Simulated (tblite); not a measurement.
# C3HN3Si (SMILES N#C[SiH](C#N)C#N): IPEA1-xTB

What is the energy change on altering one bond length of C3HN3Si at IPEA1-xTB? 

Program for the calculation: tblite 0.8.0.

19 further runs of the same task are left out: 19 set aside as unsound or not needed.

**1. The system as given**

The species is C3HN3Si (8 atoms), meant as a singlet with charge 0. As SMILES, `N#C[SiH](C#N)C#N`. The coordinates come from a PBE0-D4/def2-TZVP relaxation.

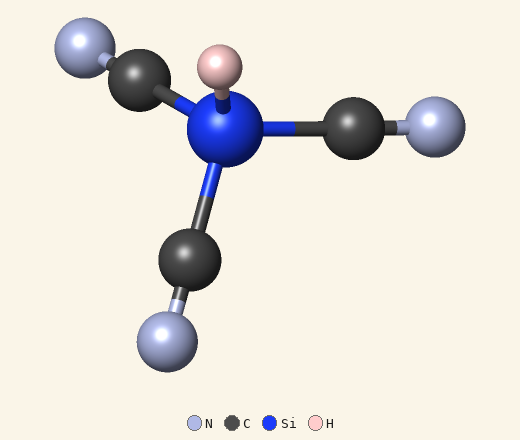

Viewed from a chosen angle; nitrogen light blue, carbon dark grey, silicon blue, hydrogen pink.

**2. Energy and gradient at IPEA1-xTB**

script.py

```python
import json
import numpy as np
from tblite.interface import Calculator

symbols = ["N", "C", "Si", "C", "N", "C", "N", "H"]
numbers = np.array([7, 6, 14, 6, 7, 6, 7, 1])
positions = np.array([  # bohr
    [4.525327, -2.990303, -0.227901],
    [2.604232, -2.001220, 0.019464],
    [-0.476400, -0.491518, 0.461471],
    [-1.886892, 0.024377, -2.654498],
    [-2.820605, 0.317663, -4.596759],
    [0.032881, 2.592326, 1.943394],
    [0.324277, 4.516445, 2.914525],
    [-2.128588, -2.075486, 2.034857],
])

calc = Calculator("IPEA1-xTB", numbers, positions, charge=0, uhf=0)
calc.set("accuracy", 0.1)
calc.add("spin-polarization", 1.0)
res = calc.singlepoint()

print(f"Total energy: {res.get('energy') * 2625.4996:.8f} kJ/mol")
eps = np.atleast_2d(res.get("orbital-energies")) * 27.211386
occ = np.atleast_2d(res.get("orbital-occupations"))
filled = occ.sum(axis=0) if eps.shape[0] == 1 else occ[0]
homo = np.nonzero(filled > 0.5)[0].max()
print(f"HOMO {eps[0, homo]:.4f} eV")
if homo + 1 < eps.shape[1]:
    print(f"LUMO {eps[0, homo + 1]:.4f} eV, gap {eps[0, homo + 1] - eps[0, homo]:.4f} eV")
mu = res.get("dipole") * 2.541746
print(f"|mu|: {np.linalg.norm(mu):.4f} D, components " + " ".join(f"{c:.4f}" for c in mu))
q = res.get("charges")
g = res.get("gradient")
print("atom     charge      dE/dx        dE/dy        dE/dz   (Eh/bohr)")
for i, s in enumerate(symbols):
    print(f"{s:<2}{i + 1:<3} {q[i]:9.4f} {g[i, 0]:12.7f} {g[i, 1]:12.7f} {g[i, 2]:12.7f}")
print(f"gradient norm {np.linalg.norm(g):.6f} Eh/bohr")
out = {k: np.asarray(res.get(k)).tolist() for k in ("energy", "gradient", "charges", "dipole", "orbital-energies", "orbital-occupations")}
out.update(symbols=symbols, positions=(positions * 0.529177210903).tolist())
json.dump(out, open("results.json", "w"))
```

Run with:

```bash
$ python script.py
```

Standard output:

```text
------------------------------------------------------------
  cycle        total energy    energy error   density error
------------------------------------------------------------
      1     -19.87622770209  -2.0327794E+01   4.6114311E-01
      2     -19.05546374408   8.2076396E-01   5.7093039E-01
      3     -20.85646997171  -1.8010062E+00   1.9574456E-01
      4     -20.89316197479  -3.6692003E-02   6.2647272E-02
      5     -20.92463840185  -3.1476427E-02   1.3475846E-02
      6     -20.92601968646  -1.3812846E-03   2.9925707E-03
      7     -20.92610348512  -8.3798659E-05   7.5472394E-04
      8     -20.92610829038  -4.8052632E-06   2.2980791E-04
      9     -20.92610875400  -4.6362007E-07   5.2578818E-05
     10     -20.92610878102  -2.7018046E-08   1.6340686E-05
     11     -20.92610878176  -7.4280848E-10   3.2441465E-06
     12     -20.92610878186  -9.8552277E-11   3.6125596E-07
------------------------------------------------------------

 total:                                   0.029 sec
Total energy: -54941.49023633 kJ/mol
HOMO -13.8726 eV
LUMO -8.4523 eV, gap 5.4203 eV
|mu|: 3.2333 D, components -1.9221 -1.8451 1.8318
atom     charge      dE/dx        dE/dy        dE/dz   (Eh/bohr)
N 1     -0.1908   -0.0028006    0.0017419    0.0002094
C 2      0.0988   -0.0016782    0.0004890    0.0003958
Si3      0.2924    0.0154493    0.0148018   -0.0147195
C 4      0.0988    0.0005377   -0.0004370    0.0016751
N 5     -0.1908    0.0015890   -0.0002797    0.0028336
C 6      0.0988   -0.0004918   -0.0016941   -0.0004921
N 7     -0.1908   -0.0002322   -0.0027609   -0.0016855
H 8     -0.0163   -0.0123732   -0.0118610    0.0117832
gradient norm 0.033897 Eh/bohr
```

Run time: 0.31 s. Hardware: 1 thread of Intel Xeon at 2.50GHz (Skylake/Cascade Lake), shared host.

**3. The distorted shape, same level**

job.py

```python
"""IPEA1-xTB energy and gradient"""
import json
import numpy as np
from tblite.interface import Calculator

symbols = ["N", "C", "Si", "C", "N", "C", "N", "H"]
numbers = np.array([7, 6, 14, 6, 7, 6, 7, 1])
positions = np.array([  # bohr
    [5.351372, -2.198366, -1.014547],
    [3.430276, -1.209283, -0.767182],
    [0.349645, 0.300419, -0.325175],
    [-1.060847, 0.816314, -3.441144],
    [-1.994561, 1.109600, -5.383405],
    [0.858926, 3.384263, 1.156749],
    [1.150322, 5.308382, 2.127879],
    [-2.128588, -2.075486, 2.034857],
])

tb = Calculator("IPEA1-xTB", numbers, positions, charge=0, uhf=0)
tb.set("accuracy", 0.1)
tb.add("spin-polarization", 1.0)
res = tb.singlepoint()

print(f"Total energy: {res.get('energy') * 627.5095:.8f} kcal/mol")
eps = np.atleast_2d(res.get("orbital-energies")) * 27.211386
occ = np.atleast_2d(res.get("orbital-occupations"))
filled = occ.sum(axis=0) if eps.shape[0] == 1 else occ[0]
homo = np.nonzero(filled > 0.5)[0].max()
print("  MO   occupation   energy/eV")
for i in range(max(0, homo - 4), min(eps.shape[1], homo + 5)):
    print(f"{i + 1:4d} {filled[i]:10.4f} {eps[0, i]:12.4f}")
mu = res.get("dipole") * 2.541746
print(f"dipole: {np.linalg.norm(mu):.4f} D, components " + " ".join(f"{c:.4f}" for c in mu))
q = res.get("charges")
g = res.get("gradient")
print("atom     charge      dE/dx        dE/dy        dE/dz   (Eh/bohr)")
for i, s in enumerate(symbols):
    print(f"{s:<2}{i + 1:<3} {q[i]:9.4f} {g[i, 0]:12.7f} {g[i, 1]:12.7f} {g[i, 2]:12.7f}")
print(f"gradient norm {np.linalg.norm(g):.6f} Eh/bohr")
out = {k: np.asarray(res.get(k)).tolist() for k in ("energy", "gradient", "charges", "dipole", "orbital-energies", "orbital-occupations")}
out.update(symbols=symbols, positions=(positions * 0.529177210903).tolist())
json.dump(out, open("results.json", "w"))
```

Run with:

```bash
$ python job.py
```

Standard output:

```text
------------------------------------------------------------
  cycle        total energy    energy error   density error
------------------------------------------------------------
      1     -19.76552351144  -2.0205848E+01   4.6469467E-01
      2     -18.90904999860   8.5647351E-01   5.6999862E-01
      3     -20.74129155066  -1.8322416E+00   1.9777747E-01
      4     -20.79441302186  -5.3121471E-02   6.3012135E-02
      5     -20.82222175402  -2.7808732E-02   2.0284777E-02
      6     -20.82538032811  -3.1585741E-03   4.2871769E-03
      7     -20.82555350061  -1.7317250E-04   1.5907353E-03
      8     -20.82557260024  -1.9099630E-05   1.9115117E-04
      9     -20.82557293104  -3.3080320E-07   5.0544504E-05
     10     -20.82557294381  -1.2761824E-08   3.9756175E-05
     11     -20.82557295067  -6.8644077E-09   5.3231084E-06
     12     -20.82557295093  -2.6355096E-10   5.9880616E-07
------------------------------------------------------------

 total:                                   0.030 sec
Total energy: -13068.24486965 kcal/mol
  MO   occupation   energy/eV
  12     1.0000     -15.3603
  13     1.0000     -15.2217
  14     1.0000     -13.8725
  15     1.0000     -13.8718
  16     1.0000     -12.6654
  17     0.0000      -9.0048
  18     0.0000      -8.2449
  19     0.0000      -8.2438
  20     0.0000      -7.4614
dipole: 2.0189 D, components -1.1996 -1.1525 1.1440
atom     charge      dE/dx        dE/dy        dE/dz   (Eh/bohr)
N 1     -0.1904   -0.0032585    0.0007800    0.0009378
C 2      0.0984    0.0037826    0.0032509   -0.0034245
Si3      0.3177    0.0391385    0.0375114   -0.0372739
C 4      0.0983    0.0035029    0.0034509   -0.0036442
N 5     -0.1904    0.0006106   -0.0010064    0.0032621
C 6      0.0984    0.0035434    0.0036115   -0.0032471
N 7     -0.1904   -0.0009908   -0.0031829   -0.0007309
H 8     -0.0416   -0.0463288   -0.0444155    0.0441208
gradient norm 0.102664 Eh/bohr
```

Wall time 0.33 s (1 thread of Intel Xeon at 2.50GHz (Skylake/Cascade Lake), shared host).

**4. What came out**

Level: IPEA1-xTB.

| quantity | value |
| --- | --- |
| first shape: total energy | -20.92611 Eh |
| first shape: dipole moment | 3.23 D |
| first shape: HOMO energy | -13.87 eV |
| first shape: LUMO energy | -8.45 eV |
| first shape: HOMO–LUMO gap | 5.42 eV |
| first shape: largest force on an atom | 1.335 eV/Å |
| distorted shape: total energy | -20.82557 Eh |
| distorted shape: dipole moment | 2.02 D |
| distorted shape: HOMO energy | -12.67 eV |
| distorted shape: LUMO energy | -9.00 eV |
| distorted shape: HOMO–LUMO gap | 3.66 eV |
| distorted shape: largest force on an atom | 4.005 eV/Å |
| energy change with the Si3–H8 bond stretched from 1.470 to 2.205 Å | 2.736 eV |

With the Si3–H8 bond stretched from 1.470 to 2.205 Å the energy rises by 2.74 eV (264 kJ/mol). The first shape isn't relaxed at this level, so the change isn't measured from a minimum. The largest force (first shape) is 1.34 eV/Å: the shape isn't a stationary point for this species at this level. Mulliken charges (first shape) run from -0.19 on N7 to +0.29 on Si3.
